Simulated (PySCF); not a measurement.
**C3H8O3Si2: density, localisation and related maps**

The calculation's input:

```
{"job": {"kind": "nmr", "xc": "PBE0", "basis": "pcSseg-1"}, "charge": 0, "multiplicity": 1}
O      3.066024    -1.502520     0.878002
C      2.320697    -0.649794     0.469182
O      2.710095     0.294400    -0.402403
Si     0.448430    -0.540006     0.896904
C     -0.593830    -0.932252    -0.634329
C     -1.822572     0.004850    -0.596544
Si    -1.258636     1.624938     0.212906
O     -0.017135     1.039680     1.189569
H      3.652500     0.135613    -0.588199
H      0.223305    -1.397676     2.090352
H      0.037734    -0.694185    -1.507874
H     -0.873210    -1.993558    -0.726413
H     -2.613834    -0.427364     0.040417
H     -2.267736     0.143776    -1.594910
H     -0.722092     2.617414    -0.765023
H     -2.308630     2.273852     1.049100
```

Run with:

```sh
OMP_NUM_THREADS=1 python probes_run.py task.json out
```

Geometry: PBE0-D3(BJ)/def2-SVP.

Theory: PySCF 2.14.0, PBE0/pcSseg-1, SCF density, gas phase, non-relativistic.

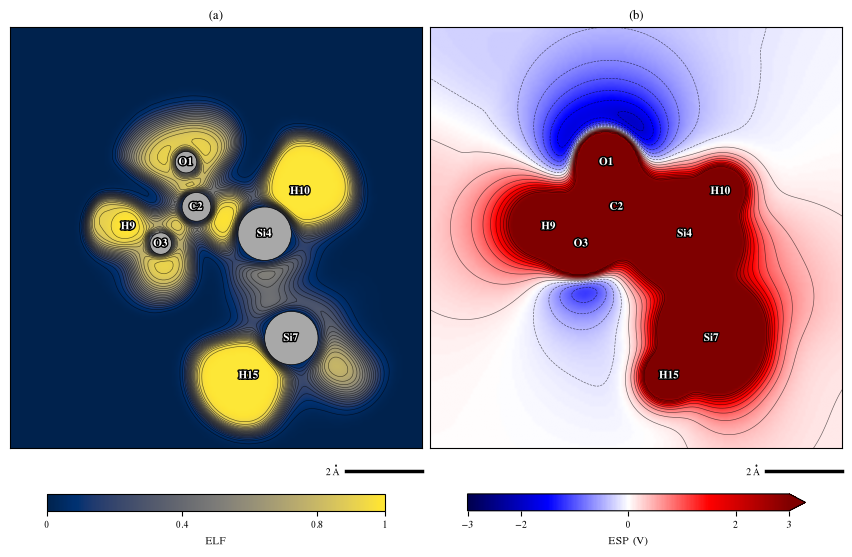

Figure 1. (a) ELF; (b) electrostatic potential on the plane of atoms O1, C2 and O3. Grey discs cover the atomic cores in the ELF map.

**Describe what can be read from this map.**

The plane passes through O, C, Si and H nuclei. C–O (1.20 Å): the ELF peaks at about 0.85 between the atoms: a multiple bond. O–H (0.97 Å): the ELF climbs to about 1 towards the hydrogen, as it does in any bond to H: a covalent bond by its length. C–O (1.34 Å): the ELF peaks at about 0.90 between the atoms, as expected for a polar covalent bond. The ELF also peaks beside O3 and O1, away from the bonds: lone-pair regions. In this plane, outside the dense part of the molecule, the potential is most negative (−2.0 V) near O1.

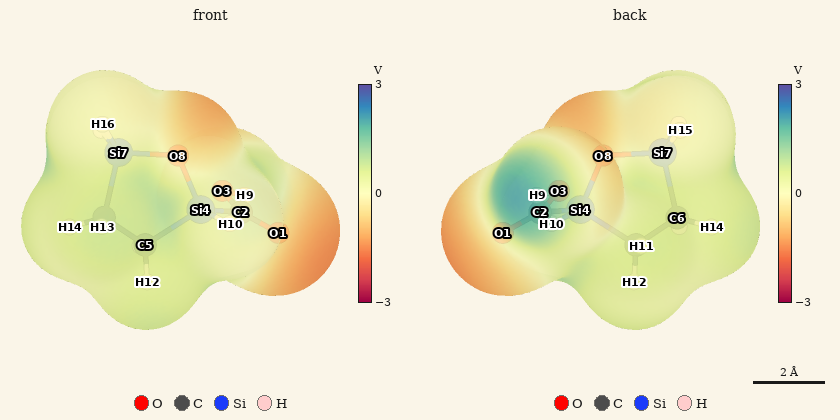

Figure 2. The molecular electrostatic potential painted on the density surface at 0.001 e/bohr³, seen from the front and from behind; red is negative and blue positive.

**Where is the surface potential most negative and most positive?**

The most negative region (about −1.4 V) lies over O1, the most positive (about +1.9 V) over H9. O1 is a likely acceptor of a hydrogen bond.

Run time: the PBE0/pcSseg-1 NMR shielding run behind this (16 atoms in its input) took 29 s of wall time on one thread of Arm Neoverse V2, with a peak memory of 1.2 GiB. The host was shared with other jobs, which can slow a run.
